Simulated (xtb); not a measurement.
# Frequency calculation of CH4ClGaO

The run: frequency calculation of CH4ClGaO, SMILES [CH3][Ga]([OH])[Cl]. Method and program: GFN1-xTB (xtb 6.7.1).

The geometry was optimised with GFN1-xTB.

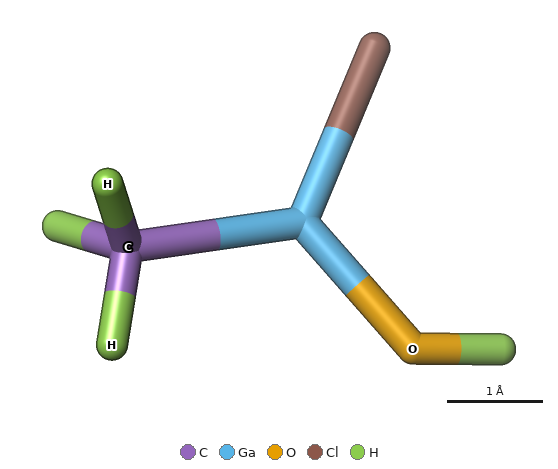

Fig. 1: The structure (stick view, seen at a tilt). Sticks mark near contacts. Bond lengths as drawn: Cl–Ga 2.15 Å, C–Ga 1.97 Å, C–H 1.09 Å, Ga–O 1.77 Å and H–O 0.96 Å.

Input file (geom.xyz):
```
8

C     -0.129264     1.310361    -0.262585
Ga    -0.111753    -0.648715    -0.071022
O      0.900729    -1.412393     1.167505
Cl    -1.254735    -2.018440    -1.277917
H     -1.144161     1.706689    -0.163798
H      0.495482     1.795311     0.490177
H      0.239435     1.610214    -1.248200
H      1.004256    -2.343027     1.365839
```

File xcontrol:
```
$chrg 0
$spin 0
$hess
   step=0.002
$end
```

Hardware: 1 thread of Intel Xeon @ 2.70GHz, 189 GiB of memory available, shared host.

Launched with:
```bash
xtb geom.xyz --gfn1 --input xcontrol --hess | tee xtb.out
```

Log:
```
* xtb version 6.7.1
   ID    Z sym.   atoms
    1    6 C      1
    2   31 Ga     2
    3    8 O      3
    4   17 Cl     4
    5    1 H      5-8

           -------------------------------------------------
          |                Calculation Setup                |
           -------------------------------------------------

          program call               : xtb geom.xyz --gfn1 --input xcontrol --hess
          coordinate file            : geom.xyz
          omp threads                :                     1

########################################################################
[WARNING] Please study the warnings concerning your input carefully
-1- prog_main_parseArguments: The use of '--gfn1' is discouraged, please use '--gfn 1' next time
########################################################################

           -------------------------------------------------
          |                 G F N 1 - x T B                 |
           -------------------------------------------------

      * Hamiltonian:
        H0-scaling (s, p, d)           1.850000    2.250000    2.000000
        zeta-weighting                 0.000000
      * Dispersion:
        s8                             2.400000
        a1                             0.630000
        a2                             5.000000
        s9                             0.000000
      * Repulsion:
        kExp                           1.500000
        rExp                           1.000000
      * Coulomb:
        alpha                          2.000000
        third order                    atomic
        anisotropic                    false
      * Halogen bond correction:
        rad-scale                      1.300000
        damping                        0.440000

          ...................................................
          :                      SETUP                      :
          :.................................................:
          :  # basis functions                  36          :
          :  # atomic orbitals                  34          :
          :  # shells                           18          :
          :  # electrons                        24          :
          :  # halogen bonds                     1          :
          :  max. iterations                   250          :
          :  Hamiltonian                  GFN1-xTB          :
          :  restarted?                      false          :
          :  GBSA solvation                  false          :
          :  PC potential                    false          :
          :  electronic temp.          300.0000000     K    :
          :  accuracy                    1.0000000          :
          :  -> integral cutoff          0.2500000E+02      :
          :  -> integral neglect         0.1000000E-07      :
          :  -> SCF convergence          0.1000000E-05 Eh   :
          :  -> wf. convergence          0.2000000E-04 e    :
          :  Broyden damping             0.4000000          :
          :  net charge                          0          :
          :  unpaired electrons                  0          :
          ...................................................

 iter      E             dE          RMSdq      gap      omega  full diag
   1    -14.7131510 -0.147132E+02  0.655E+00    6.24       0.0  T
   2    -14.7169610 -0.380998E-02  0.400E+00    6.34       1.0  T
   3    -14.7171984 -0.237443E-03  0.185E-01    6.33       1.0  T
   4    -14.7172519 -0.534465E-04  0.779E-02    6.34       1.0  T
   5    -14.7172594 -0.746229E-05  0.704E-03    6.33       5.0  T
   6    -14.7172596 -0.282427E-06  0.135E-03    6.33      26.1  T
   7    -14.7172596 -0.136445E-08  0.313E-04    6.33     113.0  T
   8    -14.7172596 -0.729621E-10  0.790E-05    6.33     447.5  T
   9    -14.7172596 -0.114895E-10  0.196E-05    6.33    1803.0  T

   *** convergence criteria satisfied after 9 iterations ***

         #    Occupation            Energy/Eh            Energy/eV
      -------------------------------------------------------------
         1        2.0000           -0.8964443             -24.3935
       ...           ...                  ...                  ...
         6        2.0000           -0.5208004             -14.1717
         7        2.0000           -0.5170364             -14.0693
         8        2.0000           -0.4934381             -13.4271
         9        2.0000           -0.4865185             -13.2388
        10        2.0000           -0.4688308             -12.7575
        11        2.0000           -0.4622545             -12.5786
        12        2.0000           -0.4448605             -12.1053 (HOMO)
        13                         -0.2120589              -5.7704 (LUMO)
        14                         -0.1416887              -3.8555
        15                         -0.1261710              -3.4333
        16                         -0.1131462              -3.0789
        17                         -0.0923223              -2.5122
       ...                                ...                  ...
        34                          0.7208373              19.6150
      -------------------------------------------------------------
                  HL-Gap            0.2328016 Eh            6.3349 eV
             Fermi-level           -0.3284597 Eh           -8.9378 eV

 SCC (total)                   0 d,  0 h,  0 min,  0.010 sec
 SCC setup                      ...        0 min,  0.000 sec (  1.028%)
 Dispersion                     ...        0 min,  0.000 sec (  0.381%)
 classical contributions        ...        0 min,  0.000 sec (  0.212%)
 integral evaluation            ...        0 min,  0.002 sec ( 23.075%)
 iterations                     ...        0 min,  0.003 sec ( 27.118%)
 molecular gradient             ...        0 min,  0.004 sec ( 46.575%)
 printout                       ...        0 min,  0.000 sec (  1.507%)

         :::::::::::::::::::::::::::::::::::::::::::::::::::::
         ::                     SUMMARY                     ::
         :::::::::::::::::::::::::::::::::::::::::::::::::::::
         :: total energy             -14.628565073469 Eh    ::
         :: gradient norm              0.000050882458 Eh/a0 ::
         :: HOMO-LUMO gap              6.334853766241 eV    ::
         ::.................................................::
         :: SCC energy               -14.717259635303 Eh    ::
         :: -> electrostatic           0.054317939448 Eh    ::
         :: repulsion energy           0.090828192365 Eh    ::
         :: dispersion energy         -0.002133630531 Eh    ::
         :: halogen bond corr.         0.000000000000 Eh    ::
         :: add. restraining           0.000000000000 Eh    ::
         :: total charge              -0.000000000000 e     ::
         :::::::::::::::::::::::::::::::::::::::::::::::::::::

           -------------------------------------------------
          |                Numerical Hessian                |
           -------------------------------------------------
step length          :   0.00200
SCC accuracy         :   0.30000
Hessian scale factor :   1.00000
frozen atoms in %    :   0.00000    0
RMS gradient         :   0.00005
estimated CPU  time      0.01 min

writing file <hessian>.

 projected vibrational frequencies (cm⁻¹)
eigval :       -0.00    -0.00    -0.00     0.00     0.00     0.00
eigval :       29.12   102.95   117.69   156.04   364.73   376.30
eigval :      496.56   559.19   602.94   666.19   699.25  1252.48
eigval :     1429.15  1432.91  2968.78  3000.11  3023.03  3707.01
           -------------------------------------------------
          |                Property Printout                |
           -------------------------------------------------

    * Orbital Energies and Occupations

         #    Occupation            Energy/Eh            Energy/eV
      -------------------------------------------------------------
         1        2.0000           -0.8964442             -24.3935
         2        2.0000           -0.7330923             -19.9485
         3        2.0000           -0.6267522             -17.0548
         4        2.0000           -0.5888001             -16.0221
         5        2.0000           -0.5376230             -14.6295
         6        2.0000           -0.5208007             -14.1717
         7        2.0000           -0.5170366             -14.0693
         8        2.0000           -0.4934380             -13.4271
         9        2.0000           -0.4865185             -13.2388
        10        2.0000           -0.4688308             -12.7575
        11        2.0000           -0.4622545             -12.5786
        12        2.0000           -0.4448606             -12.1053 (HOMO)
        13                         -0.2120590              -5.7704 (LUMO)
        14                         -0.1416887              -3.8555
        15                         -0.1261711              -3.4333
        16                         -0.1131462              -3.0789
        17                         -0.0923223              -2.5122
        18                         -0.0918362              -2.4990
        19                         -0.0390853              -1.0636
        20                         -0.0379031              -1.0314
        21                         -0.0286655              -0.7800
        22                         -0.0242755              -0.6606
        23                         -0.0166246              -0.4524
       ...                                ...                  ...
        34                          0.7208373              19.6150
      -------------------------------------------------------------
                  HL-Gap            0.2328016 Eh            6.3349 eV
             Fermi-level           -0.3284598 Eh           -8.9378 eV

  Mulliken/CM5 charges         n(s)   n(p)   n(d)
     1C    -0.15838 -0.29353   1.011  3.147  0.000
     2Ga    0.49428  0.49708   1.111  0.981  0.413
     3O    -0.61292 -0.81962   1.651  4.962  0.000
     4Cl   -0.21752 -0.20916   1.892  5.331 -0.006
     5H     0.04674  0.09875   0.953  0.000  0.000
     6H     0.05530  0.10783   0.945  0.000  0.000
     7H     0.04735  0.09936   0.953  0.000  0.000
     8H     0.34516  0.51930   0.655  0.000  0.000

Wiberg/Mayer (AO) data.
largest (>0.10) Wiberg bond orders for each atom

 ---------------------------------------------------------------------------
     #   Z sym  total        # sym  WBO       # sym  WBO       # sym  WBO
 ---------------------------------------------------------------------------
     1   6 C    3.974 --     2 Ga   0.953     6 H    0.953     5 H    0.948
                             7 H    0.947     4 Cl   0.100
     2  31 Ga   3.343 --     4 Cl   1.144     3 O    1.102     1 C    0.953
     3   8 O    2.083 --     2 Ga   1.102     8 H    0.858
     4  17 Cl   1.309 --     2 Ga   1.144     1 C    0.100
     5   1 H    1.000 --     1 C    0.948
     6   1 H    0.999 --     1 C    0.953
     7   1 H    1.000 --     1 C    0.947
     8   1 H    0.883 --     3 O    0.858
 ---------------------------------------------------------------------------

Topologies differ in total number of bonds
Writing topology from bond orders to xtbtopo.mol

 dipole moment from electron density (au)
     X       Y       Z
   0.1911   0.5430   0.1718  total (Debye):    1.527

           -------------------------------------------------
          |               Frequency Printout                |
           -------------------------------------------------
 projected vibrational frequencies (cm⁻¹)
eigval :       -0.00    -0.00    -0.00     0.00     0.00     0.00
eigval :       29.12   102.95   117.69   156.04   364.73   376.30
eigval :      496.56   559.19   602.94   666.19   699.25  1252.48
eigval :     1429.15  1432.91  2968.78  3000.11  3023.03  3707.01
 reduced masses (amu)
   1: 20.45   2: 44.19   3: 44.11   4: 36.34   5: 31.20   6: 30.95   7:  1.54   8: 38.25
   9: 25.88  10: 22.42  11:  2.36  12: 42.54  13:  5.20  14: 19.31  15: 26.01  16:  3.88
  17:  3.38  18:  3.26  19:  1.62  20:  1.60  21:  1.32  22:  1.97  23:  1.96  24:  1.90
Molecule has no symmetry elements
It seems to be the C1 point group
 IR intensities (km·mol⁻¹)
   1:  0.09   2:  0.08   3:  0.06   4:  0.19   5:  0.15   6:  0.41   7:  0.08   8: 25.78
   9:  8.05  10: 22.61  11:292.11  12: 62.37  13:282.22  14: 75.38  15:123.73  16: 80.29
  17:123.49  18:  9.83  19:  4.90  20:  4.63  21: 18.52  22: 23.72  23: 17.70  24: 39.20
 Raman intensities (Ä⁴*amu⁻¹)
   1:  0.00   2:  0.00   3:  0.00   4:  0.00   5:  0.00   6:  0.00   7:  0.00   8:  0.00
   9:  0.00  10:  0.00  11:  0.00  12:  0.00  13:  0.00  14:  0.00  15:  0.00  16:  0.00
  17:  0.00  18:  0.00  19:  0.00  20:  0.00  21:  0.00  22:  0.00  23:  0.00  24:  0.00
 output can be read by thermo (or use thermo option).
 writing <g98.out> molden fake output.
 recommended (thermochemical) frequency scaling factor: 1.0
           -------------------------------------------------
          |             Thermodynamic Functions             |
           -------------------------------------------------

c1  symmetry found (for desy threshold:  0.10E+00) used in thermo

          ...................................................
          :                      SETUP                      :
          :.................................................:
          :  # frequencies                          18      :
          :  # imaginary freq.                       0      :
          :  linear?                             false      :
          :  only rotor calc.                    false      :
          :  symmetry                               c1      :
          :  rotational number                       1      :
          :  scaling factor                  1.0000000      :
          :  rotor cutoff                   50.0000000 cm⁻¹ :
          :  imag. cutoff                  -20.0000000 cm⁻¹ :
          :.................................................:

    mode    ω/cm⁻¹     T·S(HO)/kcal·mol⁻¹    T·S(FR)/kcal·mol⁻¹   T·S(vib)
   ------------------------------------------------------------------------
       1     29.12    -1.75568 ( 10.32%)    -1.21577 ( 89.68%)    -1.27147
       2    102.95    -1.01300 ( 94.73%)    -0.84232 (  5.27%)    -1.00400
       3    117.69    -0.93556 ( 96.85%)    -0.80271 (  3.15%)    -0.93137
       4    156.04    -0.77436 ( 98.96%)    -0.71922 (  1.04%)    -0.77378
   ------------------------------------------------------------------------

   temp. (K)  partition function   enthalpy   heat capacity  entropy
                                   cal/mol     cal/K/mol   cal/K/mol   J/K/mol
 298.15  VIB   166.                 2796.587     15.342     17.865
         ROT  0.162E+06              888.752      2.981     26.818
         INT  0.268E+08             3685.339     18.323     44.683
         TR   0.156E+28             1481.254      4.968     40.643
         TOT                        5166.5931    23.2911    85.3260   357.0038

       T/K    H(0)-H(T)+PV         H(T)/Eh          T*S/Eh         G(T)/Eh
   ------------------------------------------------------------------------
    298.15    0.823349E-02    0.560395E-01    0.405411E-01    0.154984E-01
   ------------------------------------------------------------------------

         :::::::::::::::::::::::::::::::::::::::::::::::::::::
         ::                  THERMODYNAMIC                  ::
         :::::::::::::::::::::::::::::::::::::::::::::::::::::
         :: total free energy         -14.613066653973 Eh   ::
         ::.................................................::
         :: total energy              -14.628565073471 Eh   ::
         :: zero point energy           0.047806048289 Eh   ::
         :: G(RRHO) w/o ZPVE           -0.032307628791 Eh   ::
         :: G(RRHO) contrib.            0.015498419498 Eh   ::
         :::::::::::::::::::::::::::::::::::::::::::::::::::::

           -------------------------------------------------
          | TOTAL ENERGY              -14.628565073471 Eh   |
          | TOTAL ENTHALPY            -14.572525534922 Eh   |
          | TOTAL FREE ENERGY         -14.613066653973 Eh   |
          | GRADIENT NORM               0.000050914328 Eh/α |
          | HOMO-LUMO GAP               6.334855241398 eV   |
           -------------------------------------------------

------------------------------------------------------------------------
------------------------------------------------------------------------
 total:
 *  cpu-time:     0 d,  0 h,  0 min,  0.402 sec
 * ratio c/w:     0.995 speedup
 SCF:
 *  cpu-time:     0 d,  0 h,  0 min,  0.010 sec
 * ratio c/w:     1.000 speedup
 analytical hessian:
 *  cpu-time:     0 d,  0 h,  0 min,  0.383 sec
 * ratio c/w:     0.995 speedup
```

File vibspectrum:
```
$vibrational spectrum
#  mode     symmetry     wave number   IR intensity    selection rules
#                         cm**(-1)      (km*mol⁻¹)        IR
     1                      -0.00         0.00000          -
     2                      -0.00         0.00000          -
     3                      -0.00         0.00000          -
     4                       0.00         0.00000          -
     5                       0.00         0.00000          -
     6                       0.00         0.00000          -
     7        a             29.12         0.07582         YES
     8        a            102.95        25.77564         YES
     9        a            117.69         8.04606         YES
    10        a            156.04        22.60954         YES
    11        a            364.73       292.10993         YES
    12        a            376.30        62.37295         YES
    13        a            496.56       282.21953         YES
    14        a            559.19        75.37840         YES
    15        a            602.94       123.73423         YES
    16        a            666.19        80.28903         YES
    17        a            699.25       123.48874         YES
    18        a           1252.48         9.82825         YES
    19        a           1429.15         4.90485         YES
    20        a           1432.91         4.62570         YES
    21        a           2968.78        18.52105         YES
    22        a           3000.11        23.72079         YES
    23        a           3023.03        17.70499         YES
    24        a           3707.01        39.19897         YES
$end
```

Standard error:
```
normal termination of xtb
```

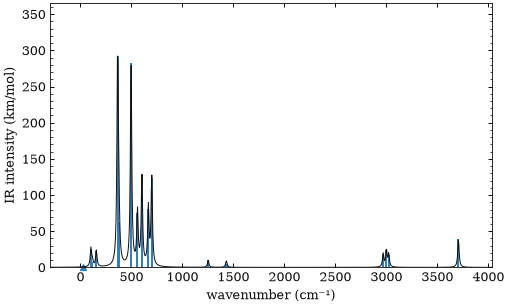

Fig. 2: Harmonic infrared spectrum, unscaled: sticks (degenerate modes added up, dark ones marked on the axis) with a Lorentzian envelope of 16 cm⁻¹ full width, scaled to the tallest stick. 18 modes from 29 to 3707 cm⁻¹, none imaginary. The strongest line is at 365 cm⁻¹ (292 km/mol).

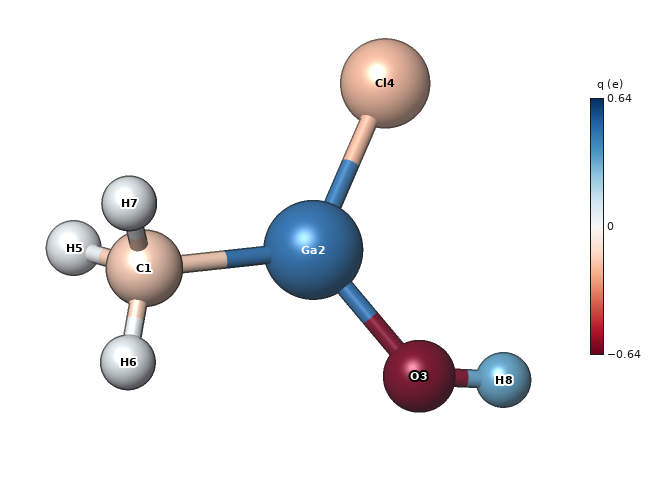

Fig. 3: Mulliken charges, as the colour of each atom (ball-and-stick view, seen at a tilt; atoms are numbered from 1 in the order of the input). By element: C −0.16, Ga +0.49, O −0.61, Cl −0.22 and H +0.05 to +0.35 e.

Key numbers:

- outcome: converged
- electrons treated: 24
- total energy: −14.628565 hartree
- dispersion energy: −0.002134 hartree
- basis functions: 36
- HOMO: −12.11 eV
- LUMO: −5.77 eV
- zero-point energy: 0.047806 hartree
- dipole moment: 1.53 D
- wavenumbers, lowest and highest: 29 and 3707 cm⁻¹
- peak memory: 0.073 GiB

Notes:

Settings noted for this run: method = gfn1-xtb; task = frequencies; x = {"hess_step": 0.002}; geo = {"prev": "A"}.
